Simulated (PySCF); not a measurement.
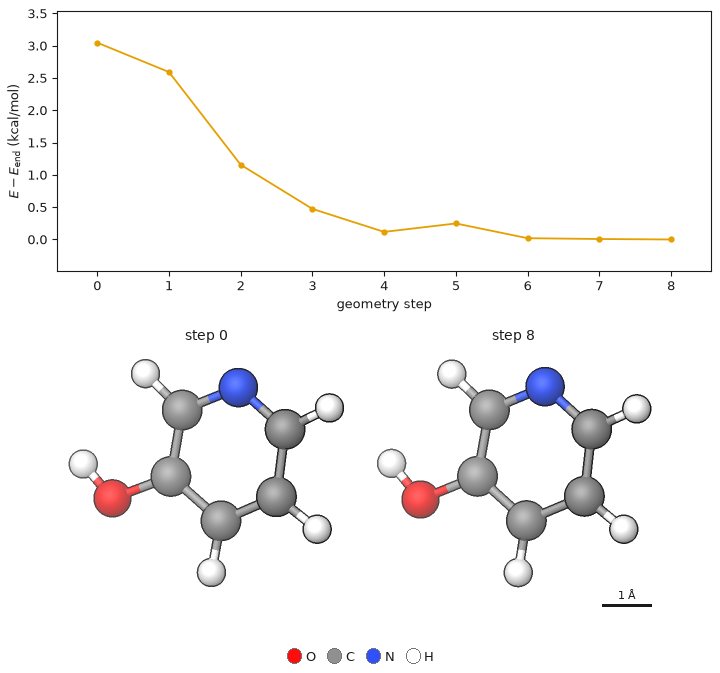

First and last geometry of a relaxation of C5H5NO, with the history of the run. A ball-and-stick model, seen at a tilt.

The start comes from GFN2-xTB. Its atoms were then displaced at random by about 0.01 Å.

The calculation used PBE0-D3(BJ)/def2-TZVP geometry optimisation, gas phase (PySCF 2.14.0, density-fitted response routines). 

**Read the history and describe the run.**

It converged. After 8 geometry steps the energy has fallen by 3.05 kcal/mol. The atom that moves furthest after the best rigid fit is the O atom (0.034 Å). By element the largest moves are O 0.034 Å, C 0.033 Å, H 0.032 Å, N 0.020 Å. Some distances before and after: C–C 1.332 → 1.382 Å, H–O 0.938 → 0.962 Å, C–C 1.407 → 1.387 Å, C–O 1.373 → 1.353 Å. Bond angles that change, for instance: C–O–H 112.4° → 109.4°, C–C–H 122.9° → 120.7°.

Run time: the PBE0-D3(BJ)/def2-TZVP geometry optimisation behind this (12 atoms in its input) took 3.9 min of wall time on one thread of Arm Neoverse V1, with a peak memory of 1.2 GiB. The host was shared with other jobs.
